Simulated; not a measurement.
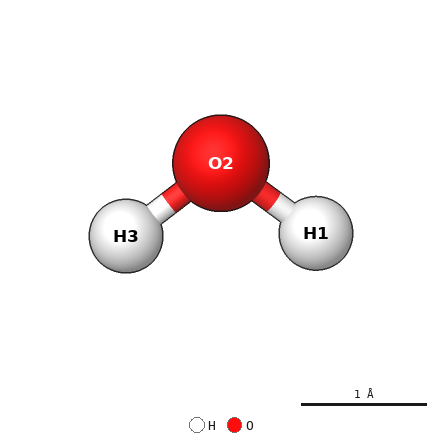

Numbered structure. The computed structure is the end point of a PBE0-D4/def2-TZVP optimisation.

List the bonds and their lengths.

```csv
bond,length (Å)
H1–O2,0.959
O2–H3,0.960
```

The PBE0-D4/def2-TZVP relaxation behind this (3 atoms in its input) took 0.55 s (wall time) on 4 threads of AMD EPYC 7R13. The host was shared, so the time is rough. The program was a development build.
